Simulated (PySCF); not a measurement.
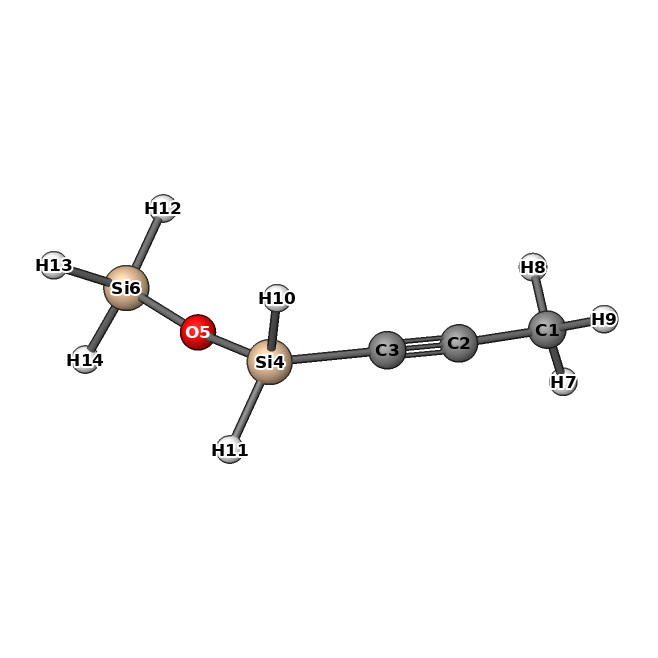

The questions are on isotropic NMR shieldings of the Si atoms. Geometry: a frame of a GFN2-xTB molecular-dynamics simulation, not a minimum. Level of theory: GIAO PBE0/pcSseg-1 NMR shielding, non-relativistic, gas phase (PySCF 2.14.0).

List the isotropic NMR shieldings of the Si atoms.

```tsv
atom	σ (ppm)
Si4	409.2
Si6	402.5
```

Timing: the PBE0/pcSseg-1 NMR shielding run behind this (14 atoms in its input) took 43 s on one thread (processor not recorded).
